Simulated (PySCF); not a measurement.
NMR shielding calculation of C₂H₇BBrN

C₂H₇BBrN, SMILES CCNBBr, computed with GIAO PBE0/pcSseg-1 NMR shielding, non-relativistic, gas phase (PySCF 2.14.0).

The geometry comes from this level: GFN2-xTB, MD frame at 1000 fs, 300 K. It belongs to a series of runs on one base structure; here: MD frame at 1000 fs, 300 K. Figures and captions count atoms from 1; the log counts them from 0 in places.

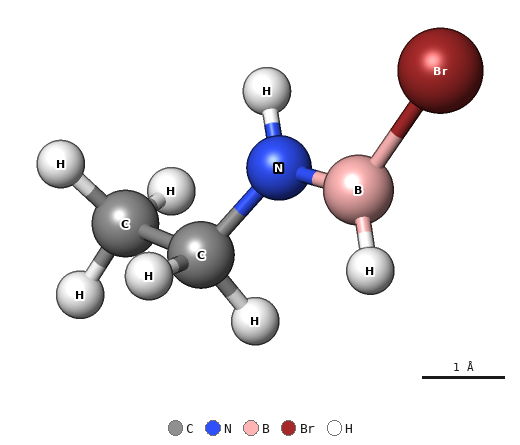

Figure 1. The structure (ball-and-stick view, seen at a tilt). Bond lengths as drawn: B–Br 1.92 Å, B–H 1.13 Å, B–N 1.38 Å, C–C 1.57 Å, C–H 1.05 to 1.13 Å, C–N 1.49 Å and H–N 1.04 Å.

Input file
```
{"job": {"kind": "nmr", "xc": "PBE0", "basis": "pcSseg-1", "pop": false}, "charge": 0, "multiplicity": 1}
C     -1.741700    -1.127800     0.836300
C     -0.196200    -1.147400     0.549900
N      0.554100    -0.039500     1.213300
B      1.889300     0.149500     0.911800
Br     2.886500     1.370600     1.999400
H     -2.136900    -0.163900     0.677900
H     -2.009600    -1.454100     1.869100
H     -2.271600    -1.843200     0.186200
H     -0.104700    -0.900800    -0.551200
H      0.220900    -2.132000     0.883900
H      0.042200     0.515600     1.934500
H      2.487600    -0.474500     0.184700
```

The first line tells a small driver script what to run in PySCF; the rest is the geometry in Å.

Launched with:
```bash
OMP_NUM_THREADS=1 python <driver script> task.json out
```

Log
```
coarse grid: 45296 points
cycle   1  E = -2733.4252242270  dE = -9.252e-01  |g| = 7.336e-01  |ddm| = 2.952e+00
cycle   2  E = -2733.4303787291  dE = -5.155e-03  |g| = 4.420e-01  |ddm| = 4.876e-01
cycle   3  E = -2733.4505111834  dE = -2.013e-02  |g| = 1.742e-01  |ddm| = 3.284e-01
cycle   4  E = -2733.4566517007  dE = -6.141e-03  |g| = 4.342e-02  |ddm| = 1.421e-01
cycle   5  E = -2733.4570209003  dE = -3.692e-04  |g| = 9.292e-03  |ddm| = 3.032e-02
cycle   6  E = -2733.4570416145  dE = -2.071e-05  |g| = 7.887e-04  |ddm| = 7.576e-03
cycle   7  E = -2733.4570417500  dE = -1.355e-07  |g| = 2.867e-04  |ddm| = 9.729e-04
final grid: 95296 points
cycle   8  E = -2733.4570657768  dE = -1.632e-08  |g| = 2.899e-04  |ddm| = 8.649e-04
cycle   9  E = -2733.4570657755  dE =  1.342e-09  |g| = 3.073e-04  |ddm| = 4.894e-04
cycle  10  E = -2733.4570657916  dE = -1.611e-08  |g| = 4.443e-05  |ddm| = 2.301e-04
cycle  11  E = -2733.4570657920  dE = -4.343e-10  |g| = 6.676e-06  |ddm| = 3.437e-05
```

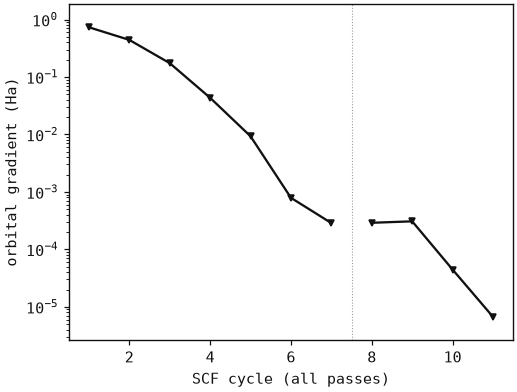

Figure 2. Convergence of the self-consistent field: orbital gradient against the SCF cycle. The dotted line marks the change from a coarse to the final integration grid. The first 7 cycles use a coarse grid, the final grid takes over at cycle 8, and the field converges after 11 cycles in all.

```
converged SCF energy = -2733.4570657920

GIAO shielding tensors (ppm)
atom      isotropic    diamagn.    paramagn.     s11        s22        s33       span
  0 C      167.095     245.970     -78.874    147.760    165.340    188.186     40.426
  1 C      134.363     244.927    -110.565    110.032    128.014    165.042     55.010
  2 N      116.575     321.570    -204.994      7.624    148.940    193.161    185.537
  3 B       62.834     191.889    -129.055     30.402     53.461    104.641     74.239
  4 Br    2427.057    3124.134    -697.077   1918.429   2625.221   2737.520    819.092
  5 H       31.222      31.259      -0.036     27.514     29.638     36.515      9.001
  6 H       29.699      27.288       2.412     26.068     27.628     35.402      9.334
  7 H       30.063      27.853       2.210     25.830     27.317     37.042     11.212
  8 H       26.707      30.596      -3.889     21.202     27.778     31.140      9.938
  9 H       27.158      28.410      -1.252     21.781     27.964     31.730      9.949
 10 H       26.396      30.860      -4.463     20.712     27.845     30.632      9.919
 11 H       26.481      30.296      -3.815     23.610     24.492     31.341      7.731
```

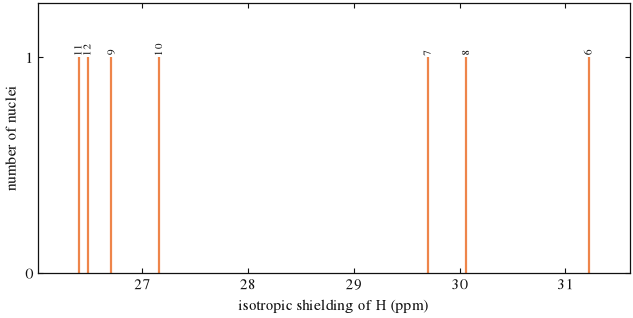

Figure 3. Isotropic shieldings of the hydrogen nuclei in this fixed geometry, labelled by atom number; shielding grows to the right, so chemical shift grows to the left. The least shielded is H11 (26.4 ppm), the most shielded H6 (31.2 ppm).

Summary

| quantity | value |
| --- | --- |
| outcome | converged |
| total energy | −2733.457066 hartree |
| HOMO | −7.50 eV |
| LUMO | 0.01 eV |
| dipole moment | 3.42 D |
| isotropic shielding, C | 134.4 to 167.1 ppm |
| isotropic shielding, N | 116.6 ppm |
| isotropic shielding, B | 62.8 ppm |
| isotropic shielding, Br | 2427.1 ppm |
| isotropic shielding, H | 26.4 to 31.2 ppm |
| hardware | 1 CPU thread, shared host |
| wall time | 31 s |
| peak memory | 0.76 GiB |

Remarks

Spin–orbit coupling is left out, which matters for the heavy atoms.

Hardware: one thread of Intel Xeon at 2.5 GHz. The machine was shared with other jobs.
